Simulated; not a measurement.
# CoSn2: a trial structure relaxed, part 2 of 4

Aim: relax CoSn2 from this start, AlB2 type (P6/mmm, No. 191), and see where it ends.

DFT PBE, scalar-relativistic, plane waves, PAW. The steps go on from the part before.

## 3. Rough relaxation on the coarse mesh

Contents of input.yaml:

```yaml
crystal:
  lattice:
    - [3.8550921797, 0.0, 0.0]
    - [-1.9275460898, 3.3386077615, 0.0]
    - [0.0, 0.0, 4.1624749448]
  atoms:
    - { symbol: Co, position: [0.0, 0.0, 0.0], spin: 1.23 }
    - { symbol: Sn, position: [0.3333333333, 0.6666666667, 0.5] }
    - { symbol: Sn, position: [0.6666666667, 0.3333333333, 0.5] }
basis:
  ecutwfc: 420
kpoints:
  mp_grid: { grid: [6, 6, 4] }
hamiltonian:
  xc: pbe
scf:
  occupations: { method: gaussian, width: 0.1 }
  lower_state_search: "off"
output:
  forces: true
  stress: true
  eigenvalues: true
  populations: true
magnetization:
  spin_polarized: true
relax:
  adjacent_minimum: "off"
  f_tol: 0.04
  max_steps: 70
  cell: { stress_tol: 0.4 }
```

Run with:

```sh
$ dft run input.yaml --threads 1 --pin off --max-ram 2560MiB --backend cpu --events-out ev --progress --plain --runs-dir out
```

The log of the run:

```text
Warning: RAYON_NUM_THREADS=1 ignored (pool sized by the plan → 1); use --threads N
Engine: dft, x86_64-unknown-linux-gnu
Pseudopotentials: kind: paw
Pseudopotential: Co, paw, valence charge 17, recommended cutoff 420 eV (normal), Co.paw
Pseudopotential: Sn, paw, valence charge 14, recommended cutoff 420 eV (normal), Sn.paw
Functional definition: PBE
  parameter kappa = 0.804
  parameter beta = 0.06672455060314922
  exchange = pbe_x(kappa = kappa, mu = beta*pi^2/3)
  correlation = pbe_c(beta = beta)
Crystal: 3 atoms, lattice volume = 53.574 Å³
Basis set: ecut = 420 eV, 1057 PW (Γ), exchange–correlation on 54×54×60 points (8 copies of the dense FFT grid, shifted against one another)
Bands: 28, of which v1, the nominal top of the filled ones, is band 23 counted from 1 (22 counted from 0)
Symmetry: 24 space group operations
Space group: P6/mmm (ITA 191), of the structure as read, at distance tolerance 3.8e-5 Å
Magnetic group: BNS 191.233 (UNI 1463), of the structure as read, at distance tolerance 3.8e-5 Å
k-points: 21 of 144
Non-local potential: Co, projectors of the file, l = 0: 3, l = 1: 2, l = 2: 3, l = 3: 1
Non-local potential: Sn, projectors of the file, l = 0: 2, l = 1: 2, l = 2: 2, l = 3: 2
PAW form: soft (Blöchl's): semilocal exchange-correlation on the pseudo side does not see the compensation charge
PAW one-centre angular grid: Co, 590 points (default); XC on 64 Gauss nodes
PAW one-centre angular grid: Sn, 590 points (default); XC on 64 Gauss nodes
Initial density: superposition of atomic densities (chi_scale 0.1, normalization cell)
Starting moments: Σ|m| = 1.23 μB on 1 of 3 sites
Initial wavefunctions: pseudopotential atomic-orbital guess
Functional: x = pbe(κ = 0.804, μ = 0.2195149727645171), c = pbe(β = 0.06672455060314922)
SCF iter   1: F=—  HF=-17167.724515 eV  |F-HF|=—  |Δ(HF+E_count)|=         —  Δρ=1.71e-1 (↑7.08e-2 ↓1.71e-1)  dr2=2.75e1  dr2_m=1.31e0  M=0.255 μB ∫|m|=0.355 μB  β_m=0.30  ethr=3.10e-3  ⟨swp⟩=6.7  Hψ=5197  notcnv=0
preconditioner: auto → Kerker (q_TF=auto, 2.650 Å⁻¹)  [metal: Δε(μ)=0.056 eV  Ē_g=17.608 eV  σ=0.100 eV  W_gap=0.29  n_scr=20 (ndim 8)  ℏωp=30.9 eV  f_vac=0.000  D(μ)=1.65/eV (n_scr^D=8)]
spin=Collinear: Kerker preconditioning applied to the charge; magnetization (m = ρ↑ − ρ↓) channel mixes plain (no charge-response kernel on spin).
SCF iter   2: F=—  HF=-17166.143329 eV  |F-HF|=—  |Δ(HF+E_count)|=    1.58e0  Δρ=1.05e-1 (↑6.11e-2 ↓1.05e-1)  dr2=7.70e0  dr2_m=2.79e-1  M=1.273 μB ∫|m|=1.376 μB  β_m=1.00  ethr=3.10e-3  ⟨swp⟩=3.1  Hψ=2923  notcnv=0  defer=46
SCF iter   3: F=—  HF=-17165.327348 eV  |F-HF|=—  |Δ(HF+E_count)|=   8.16e-1  Δρ=2.90e-2 (↑1.53e-2 ↓2.90e-2)  dr2=7.89e-1  dr2_m=1.29e-1  M=0.973 μB ∫|m|=1.099 μB  β_m=0.30  ethr=3.10e-3  ⟨swp⟩=2.5  Hψ=2677  notcnv=0  defer=26
SCF iter   4: F=—  HF=-17165.287165 eV  |F-HF|=—  |Δ(HF+E_count)|=   4.02e-2  Δρ=2.19e-2 (↑2.00e-2 ↓2.19e-2)  dr2=8.31e-1  dr2_m=2.29e-3  M=1.108 μB ∫|m|=1.301 μB  β_m=1.00  ethr=1.75e-3  ⟨swp⟩=3.4  Hψ=2347  notcnv=0  defer=34
SCF iter   5: F=—  HF=-17165.254281 eV  |F-HF|=—  |Δ(HF+E_count)|=   3.29e-2  Δρ=9.11e-3 (↑9.11e-3 ↓3.58e-3)  dr2=6.07e-2  dr2_m=6.89e-3  M=1.048 μB ∫|m|=1.244 μB  β_m=0.30  ethr=1.75e-3  ⟨swp⟩=2.0  Hψ=1432  notcnv=0  defer=32
SCF iter   6: F=—  HF=-17165.263415 eV  |F-HF|=—  |Δ(HF+E_count)|=   9.13e-3  Δρ=4.54e-3 (↑4.54e-3 ↓2.55e-3)  dr2=6.47e-3  dr2_m=5.14e-3  M=1.045 μB ∫|m|=1.235 μB  β_m=0.30  ethr=1.35e-4  ⟨swp⟩=1.8  Hψ=1865  notcnv=0  defer=28
Mixer restart at iter 6: flushing history
spin-set hold released at iteration 6 (site moments contracting): the magnetisation degrees of freedom join the quasi-Newton model from the next iteration; the mixer history was flushed
SCF iter   7: F=—  HF=-17165.268869 eV  |F-HF|=—  |Δ(HF+E_count)|=   5.45e-3  Δρ=3.92e-3 (↑1.83e-3 ↓3.92e-3)  dr2=1.43e-3  dr2_m=3.69e-3  M=1.043 μB ∫|m|=1.229 μB  β_m=0.52  ethr=1.44e-5  ⟨swp⟩=2.0  Hψ=1346  notcnv=0  defer=30
SCF iter   8: F=—  HF=-17165.274448 eV  |F-HF|=—  |Δ(HF+E_count)|=   5.58e-3  Δρ=2.41e-3 (↑1.92e-3 ↓2.41e-3)  dr2=3.74e-3  dr2_m=1.06e-3  M=1.049 μB ∫|m|=1.238 μB  β_m=0.70  ethr=3.18e-6  ⟨swp⟩=2.0  Hψ=2114  notcnv=0  defer=29
SCF iter   9: F=—  HF=-17165.278131 eV  |F-HF|=—  |Δ(HF+E_count)|=   3.68e-3  Δρ=1.83e-3 (↑1.73e-3 ↓1.83e-3)  dr2=3.98e-3  dr2_m=2.59e-4  M=1.051 μB ∫|m|=1.234 μB  β_m=0.85  ethr=3.18e-6  ⟨swp⟩=2.0  Hψ=2093  notcnv=0  defer=30
SCF iter  10: F=—  HF=-17165.278261 eV  |F-HF|=—  |Δ(HF+E_count)|=   1.31e-4  Δρ=1.10e-3 (↑2.72e-4 ↓1.10e-3)  dr2=1.73e-4  dr2_m=1.86e-4  M=1.059 μB ∫|m|=1.244 μB  β_m=0.92  ethr=3.18e-6  ⟨swp⟩=2.0  Hψ=1421  notcnv=0  defer=30
SCF iter  11: F=—  HF=-17165.278502 eV  |F-HF|=—  |Δ(HF+E_count)|=   2.41e-4  Δρ=1.36e-3 (↑6.14e-4 ↓1.36e-3)  dr2=1.53e-3  dr2_m=7.37e-5  M=1.064 μB ∫|m|=1.251 μB  β_m=0.95  ethr=3.84e-7  ⟨swp⟩=2.0  Hψ=2130  notcnv=0  defer=30  recentre
SCF iter  12: F=—  HF=-17165.278368 eV  |F-HF|=—  |Δ(HF+E_count)|=   1.35e-4  Δρ=2.19e-4 (↑1.69e-4 ↓2.19e-4)  dr2=4.24e-5  dr2_m=3.25e-6  M=1.063 μB ∫|m|=1.248 μB  β_m=0.98  ethr=3.84e-7  ⟨swp⟩=2.0  Hψ=2116  notcnv=0  defer=30
SCF iter  13: F=—  HF=-17165.278376 eV  |F-HF|=—  |Δ(HF+E_count)|=   8.06e-6  Δρ=9.31e-5 (↑9.31e-5 ↓8.39e-5)  dr2=1.22e-5  dr2_m=3.08e-8  M=1.064 μB ∫|m|=1.249 μB  β_m=0.99  ethr=9.41e-8  ⟨swp⟩=1.2  Hψ=1177  notcnv=0  defer=30
SCF iter  14: F=—  HF=-17165.278374 eV  |F-HF|=—  |Δ(HF+E_count)|=   1.10e-6  Δρ=1.51e-5 (↑1.19e-5 ↓1.51e-5)  dr2=7.19e-8  dr2_m=7.92e-8  M=1.064 μB ∫|m|=1.250 μB  β_m=0.93  ethr=2.70e-8  ⟨swp⟩=2.0  Hψ=1242  notcnv=0  defer=30
SCF iter  15: F=—  HF=-17165.278374 eV  |F-HF|=—  |Δ(HF+E_count)|=   1.07e-8  Δρ=1.57e-5 (↑2.78e-6 ↓1.57e-5)  dr2=1.25e-7  dr2_m=2.29e-8  M=1.064 μB ∫|m|=1.250 μB  β_m=0.96  ethr=1.60e-10  ⟨swp⟩=8.3  Hψ=4933  notcnv=0
SCF iter  16: F=-17165.278374 eV  HF=-17165.278374 eV  |F-HF|=4.98e-10  |Δ(HF+E_count)|=   1.40e-9  Δρ=1.95e-6 (↑4.39e-7 ↓1.95e-6)  dr2=1.59e-9  dr2_m=3.68e-10  M=1.064 μB ∫|m|=1.250 μB  ethr=1.60e-10  ⟨swp⟩=2.6  Hψ=3580  notcnv=0
SCF 1 converged in 16 iterations: F = -17165.278374 eV  dr2 = 1.59e-9
relax step   1: F+E_penalty+E_count = -17165.27837449 eV  Δ(F+E_penalty+E_count) = +0.000e0 eV  max|allowed force component| = 4.934e-17 eV/Å  Δτ_max = 0.0000 Å  P = +66.744 GPa  Ω = 53.574 Å³  (16 SCF iters, dr2 threshold 1.00e-7 eV, accepted)
[... from here on, the SCF cycles and remarks between the steps are left out ...]
relax step   2: F+E_penalty+E_count = -17167.98736715 eV  Δ(F+E_penalty+E_count) = -2.709e0 eV  max|allowed force component| = 2.467e-17 eV/Å  Δτ_max = 0.0000 Å  P = +38.163 GPa  Ω = 58.599 Å³  energy of the carried Pulay correction = -5.213e-3 eV  (11 SCF iters, dr2 threshold 3.00e-7 eV, accepted)
relax step   3: F+E_penalty+E_count = -17169.68007076 eV  Δ(F+E_penalty+E_count) = -1.693e0 eV  max|allowed force component| = 7.556e-17 eV/Å  Δτ_max = 0.0000 Å  P = +20.919 GPa  Ω = 62.931 Å³  energy of the carried Pulay correction = -9.498e-3 eV  (10 SCF iters, dr2 threshold 3.00e-7 eV, accepted)
relax step   4: F+E_penalty+E_count = -17170.74653047 eV  Δ(F+E_penalty+E_count) = -1.066e0 eV  max|allowed force component| = 9.252e-18 eV/Å  Δτ_max = 0.0000 Å  P = +8.949 GPa  Ω = 65.907 Å³  energy of the carried Pulay correction = -1.253e-2 eV  (12 SCF iters, dr2 threshold 3.00e-7 eV, accepted)
relax step   5: F+E_penalty+E_count = -17171.23856076 eV  Δ(F+E_penalty+E_count) = -4.920e-1 eV  max|allowed force component| = 9.252e-18 eV/Å  Δτ_max = 0.0000 Å  P = +2.593 GPa  Ω = 66.276 Å³  energy of the carried Pulay correction = -1.328e-2 eV  (11 SCF iters, dr2 threshold 3.00e-7 eV, accepted)
relax step   6: F+E_penalty+E_count = -17171.51572724 eV  Δ(F+E_penalty+E_count) = -2.772e-1 eV  max|allowed force component| = 8.481e-17 eV/Å  Δτ_max = 0.0000 Å  P = -0.397 GPa  Ω = 64.719 Å³  energy of the carried Pulay correction = -1.234e-2 eV  (10 SCF iters, dr2 threshold 3.00e-7 eV, accepted)
relax step   7: F+E_penalty+E_count = -17171.66128226 eV  Δ(F+E_penalty+E_count) = -1.456e-1 eV  max|allowed force component| = 9.252e-17 eV/Å  Δτ_max = 0.0000 Å  P = -0.242 GPa  Ω = 62.003 Å³  energy of the carried Pulay correction = -1.028e-2 eV  (10 SCF iters, dr2 threshold 3.00e-7 eV, accepted)
relax step   8: F+E_penalty+E_count = -17171.73484991 eV  Δ(F+E_penalty+E_count) = -7.357e-2 eV  max|allowed force component| = 4.318e-17 eV/Å  Δτ_max = 0.0000 Å  P = -0.186 GPa  Ω = 59.281 Å³  energy of the carried Pulay correction = -8.079e-3 eV  (16 SCF iters, dr2 threshold 3.00e-7 eV, accepted)
relax step   9: F+E_penalty+E_count = -17171.73624531 eV  Δ(F+E_penalty+E_count) = -1.395e-3 eV  max|allowed force component| = 7.401e-17 eV/Å  Δτ_max = 0.0000 Å  P = +0.716 GPa  Ω = 57.067 Å³  energy of the carried Pulay correction = -6.178e-3 eV  (15 SCF iters, dr2 threshold 3.00e-7 eV, rejected (line search))
relax step  10: F+E_penalty+E_count = -17171.74028338 eV  Δ(F+E_penalty+E_count) = -5.433e-3 eV  max|allowed force component| = 4.934e-17 eV/Å  Δτ_max = 0.0000 Å  P = -0.145 GPa  Ω = 58.297 Å³  energy of the carried Pulay correction = -7.256e-3 eV  (15 SCF iters, accepted)
relax step  11: F+E_penalty+E_count = -17172.10757423 eV  Δ(F+E_penalty+E_count) = -3.673e-1 eV  max|allowed force component| = 5.551e-17 eV/Å  Δτ_max = 0.0000 Å  P = +8.288 GPa  Ω = 58.297 Å³  stress off target by 1.21e1 GPa  SCF on the basis re-selected at this cell (its energy is not comparable with the rows above)  (15 SCF iters)
relax step  12: F+E_penalty+E_count = -17172.25016455 eV  Δ(F+E_penalty+E_count) = -1.426e-1 eV  max|allowed force component| = 1.110e-16 eV/Å  Δτ_max = 0.0000 Å  P = +5.097 GPa  Ω = 60.734 Å³  energy of the carried Pulay correction = -1.523e-3 eV  (16 SCF iters, dr2 threshold 3.00e-7 eV, accepted)
relax step  13: F+E_penalty+E_count = -17172.43666035 eV  Δ(F+E_penalty+E_count) = -1.865e-1 eV  max|allowed force component| = 3.701e-17 eV/Å  Δτ_max = 0.0000 Å  P = +2.776 GPa  Ω = 62.710 Å³  energy of the carried Pulay correction = -3.337e-3 eV  (14 SCF iters, dr2 threshold 3.00e-7 eV, accepted)
relax step  14: F+E_penalty+E_count = -17172.59638321 eV  Δ(F+E_penalty+E_count) = -1.597e-1 eV  max|allowed force component| = 1.542e-16 eV/Å  Δτ_max = 0.0000 Å  P = +4.001 GPa  Ω = 61.848 Å³  energy of the carried Pulay correction = -2.782e-3 eV  (11 SCF iters, dr2 threshold 3.00e-7 eV, accepted)
relax step  15: F+E_penalty+E_count = -17172.62041188 eV  Δ(F+E_penalty+E_count) = -2.403e-2 eV  max|allowed force component| = 1.110e-16 eV/Å  Δτ_max = 0.0000 Å  P = -1.275 GPa  Ω = 66.016 Å³  energy of the carried Pulay correction = -7.212e-3 eV  (10 SCF iters, dr2 threshold 3.00e-7 eV, accepted)
relax step  16: F+E_penalty+E_count = -17172.63091197 eV  Δ(F+E_penalty+E_count) = -1.050e-2 eV  max|allowed force component| = 9.252e-17 eV/Å  Δτ_max = 0.0000 Å  P = +0.072 GPa  Ω = 64.960 Å³  energy of the carried Pulay correction = -6.063e-3 eV  (8 SCF iters, dr2 threshold 3.00e-7 eV, accepted)
relax step  17: F+E_penalty+E_count = -17172.64620094 eV  Δ(F+E_penalty+E_count) = -1.529e-2 eV  max|allowed force component| = 1.110e-16 eV/Å  Δτ_max = 0.0000 Å  P = +0.415 GPa  Ω = 64.960 Å³  stress off target by 6.33e-1 GPa  SCF on the basis re-selected at this cell (its energy is not comparable with the rows above)  (10 SCF iters)
relax step  18: F+E_penalty+E_count = -17172.64722530 eV  Δ(F+E_penalty+E_count) = -1.024e-3 eV  max|allowed force component| = 7.401e-17 eV/Å  Δτ_max = 0.0000 Å  P = +0.060 GPa  Ω = 65.464 Å³  energy of the carried Pulay correction = -2.020e-4 eV  (6 SCF iters, dr2 threshold 3.00e-7 eV, accepted)
relax step  19: F+E_penalty+E_count = -17172.64743670 eV  Δ(F+E_penalty+E_count) = -2.114e-4 eV  max|allowed force component| = 1.049e-16 eV/Å  Δτ_max = 0.0000 Å  P = +0.055 GPa  Ω = 65.464 Å³  stress off target by 7.35e-2 GPa  SCF on the basis re-selected at this cell (its energy is not comparable with the rows above)  (7 SCF iters)
basis re-selected at this cell: Δ(F+E_penalty+E_count) = -2.114e-4 eV, ΔP = -0.005 GPa vs the last step (what re-selecting the basis moved, of the pressure what is left beyond the Pulay correction that the steps carried, after the strain that the cell walked since its last selection, with what the two solves' SCF thresholds leave and, on support functions, any second-order correction that the steps lacked; it is no measure of the basis error at this ecutwfc). This SCF's stress stands 7.35e-2 GPa from its target on what of the cell is left free (relax.cell.stress_tol is 4.00e-1 GPa) and its largest allowed force component is 1.05e-16 eV/Å (relax.f_tol is 4.00e-2 eV/Å): within both. The SCF that opened basis_selection 3 on the relax_step rows held site moments apart from the step before it or from the last such SCF, and the relaxation stands in the state that it held: that need not be the state that the run set out in. Its row bears moments_apart
SCF converged after 7 iterations
Magnetization: 1.4819 μB (23.2409 up, 21.7591 down)
Absolute magnetization: 1.8298 μB (∫|ρ↑−ρ↓|, with the PAW one-centre terms)
Spin contamination: 0.1085 ħ² per cell (⟨S²⟩ above its minimum at these occupations)
Per-site moments (μB) at R_I (Å): [(1.6350447234138674, 1.1471078495625018), (-0.013564881981713387, 1.1471078495625018), (-0.013564881981713442, 1.1471078495625018)]
Free energy (F): -17172.647437 eV
Harris-Foulkes:  -17172.647437 eV  (|F-HF|=4.00e-11)
Internal energy: -17172.633063 eV  (E = F + TS)
E sigma→0 (E₀):  -17172.640250 eV
Entropy (-TS):   -0.014373 eV (-4.791 meV/atom)
Fermi energy:    12.394079 eV
--- Per-component energies (eV) ---
  E_band       = -474.153800
  E_kinetic    = 822.677020
  E_local      = -5217.509593  (includes V_loc(G=0)·N_el)
  E_nonlocal   = 401.588594
  E_hartree    = 2561.558491
  E_xc         = -921.007741
  E_vxc        = -393.050564  (∫ρ·V_xc dr)
  E_paw        = -9794.815313  (= ΣΔE_a)
  E_vpaw       = -1210.976097  (= ΣTr[D̂ρ^β])
  E_aug_tail   = 0.000053  (compensation charges beyond the density's cutoff)
  E_ewald      = -5025.124574
  E_smearing   = -0.014373  (= −TS)
  E_closure    = -0.000000  (closes the sum)
  Σ components = -17172.647437   (vs F -17172.647437, Δ=0.00e0)
--- Forces (eV/Å), atoms counted from 1 ---
  atom   1  Co     0.00000000     0.00000000     0.00000000
  atom   2  Sn    -0.00000000     0.00000000     0.00000000
  atom   3  Sn     0.00000000    -0.00000000     0.00000000
  max |Σ_I F_I| component: 1.85e-17 eV/Å
--- Stress (GPa, compression-positive) ---
        0.073527       0.000000       0.000000
        0.000000       0.073527       0.000000
        0.000000       0.000000       0.017689
  P = ⅓ Tr σ = 0.0549 GPa (0.549 kbar)
--- Band table (eV; the first three rows and the last of 42) ---
  k-point 0 ↑: bands = ["-83.0850", "-46.5610", "-46.2998", "-46.2998", "-9.9893", "-9.8634", "-9.5513", "-9.5513", "-9.4299", "-9.4299", "-9.3752", "-9.3752", "-9.3028", "-9.3028", "0.6740", "6.1040", "8.3642", "8.3642", "9.5908", "10.7789", "10.7789", "11.2112", "11.2112", "11.5502", "11.5502", "12.2339", "20.1816", "22.8324"]
[... 3 lines left out ...]
--- Relaxed structure (16 steps of the walk, 15 accepted, 3 SCFs on fresh bases) ---
  F+E_penalty+E_count = -17172.64743670 eV   max|allowed force component| = 1.049e-16 eV/Å   (the final SCF, on the basis selected at the relaxed cell)
  cell:  # Å, volume = 65.4643 Å³
    - [5.213711033483639, -3.9041007562703914e-11, 0.0]
    - [-2.6068555167080083, 4.515206203007571, 0.0]
    - [0.0, 0.0, 2.7808675140909136]
  atoms:
    - { symbol: Co, position: [1.6957058804722633e-34, -6.850286024183984e-35, 0.0] }
    - { symbol: Sn, position: [0.3333333333333333, 0.6666666666666667, 0.5] }
    - { symbol: Sn, position: [0.6666666666666667, 0.3333333333333333, 0.5] }
--- Löwdin populations: 3 sites ---
  site symbol       q [e]    m [muB]
     0     Co     16.5875     1.6286
     1     Sn     14.0923    -0.0516
     2     Sn     14.0923    -0.0516
  spilling = 0.005064 (of n_electrons = 45.000000)
```

Run time: 56 s. Hardware: 1 thread of Intel Xeon 6975P-C (Granite Rapids), shared host; peak memory 0.44 GiB.

The steps of the relaxation:

| step | E - E(step 1) (eV/cell) | largest force component (eV/Å) | pressure (GPa) | volume (Å³) |
| --- | --- | --- | --- | --- |
| 1 | 0.0000 | 0.0000 | 66.74 | 53.57 |
| 2 | -2.7090 | 0.0000 | 38.16 | 58.60 |
| 3 | -4.4017 | 0.0000 | 20.92 | 62.93 |
| 4 | -5.4682 | 0.0000 | 8.95 | 65.91 |
| 5 | -5.9602 | 0.0000 | 2.59 | 66.28 |
| 6 | -6.2374 | 0.0000 | -0.40 | 64.72 |
| 7 | -6.3829 | 0.0000 | -0.24 | 62.00 |
| 8 | -6.4565 | 0.0000 | -0.19 | 59.28 |
| 9 | -6.4579 | 0.0000 | 0.72 | 57.07 |
| 10 | -6.4619 | 0.0000 | -0.15 | 58.30 |
| 11 | -6.8292 | 0.0000 | 8.29 | 58.30 |
| 12 | -6.9718 | 0.0000 | 5.10 | 60.73 |
| 13 | -7.1583 | 0.0000 | 2.78 | 62.71 |
| 14 | -7.3180 | 0.0000 | 4.00 | 61.85 |
| 15 | -7.3420 | 0.0000 | -1.28 | 66.02 |
| 16 | -7.3525 | 0.0000 | 0.07 | 64.96 |
| 17 | -7.3678 | 0.0000 | 0.41 | 64.96 |
| 18 | -7.3689 | 0.0000 | 0.06 | 65.46 |
| 19 | -7.3691 | 0.0000 | 0.05 | 65.46 |

Step 1 is the start. Steps 11, 17, 19 each repeat the geometry before them on a plane-wave basis chosen anew, so the energy can jump there without any move. Step 9 was tried and not accepted. The walk judges its steps with a correction for the finite basis (Pulay term) that this column leaves out, so accepted steps can climb here and lower ones be refused.

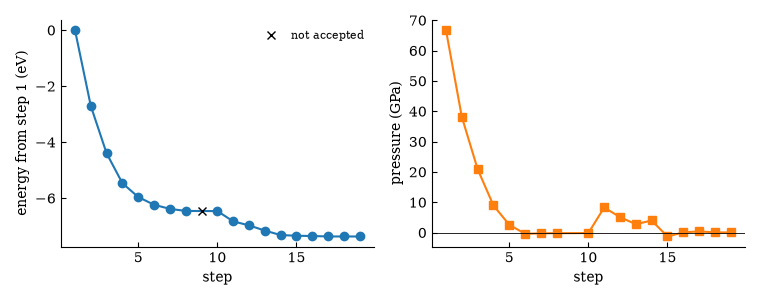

Energy and pressure along the relaxation.

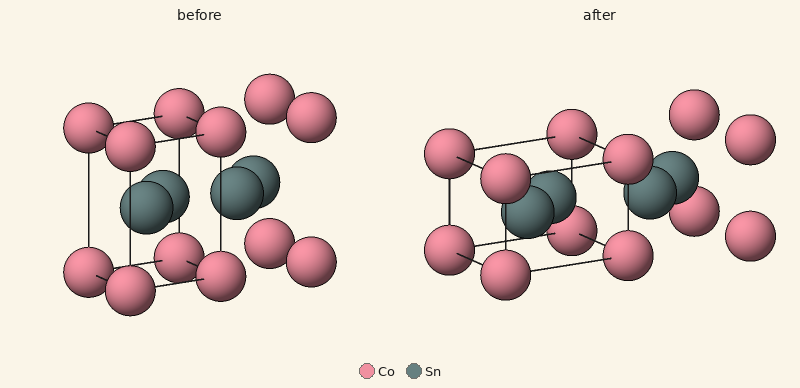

Before and after, at one scale.

|  | before | after | change |
| --- | --- | --- | --- |
| a (Å) | 3.855 | 5.214 | +35.2 % |
| b (Å) | 3.855 | 5.214 | +35.2 % |
| c (Å) | 4.162 | 2.781 | -33.2 % |
| volume (Å³/atom) | 17.86 | 21.82 | +22.2 % |
| shortest distance (Å) | 2.226 | 2.781 | +24.9 % |
| space group (0.01 Å) | P6/mmm | P6/mmm | same |

The run keeps the 24 symmetry operations of the start, so it could not have lowered the symmetry.

Per atom:

```csv
atom,moment in the atom's sphere (μB),Löwdin electrons
Co1,1.64,16.59
Sn2,-0.01,14.09
Sn3,-0.01,14.09
```

The Löwdin counts miss 0.23 of the 45 electrons, which the atomic orbitals do not span, so they are no charges.

(Continued in part 3 of 4.)
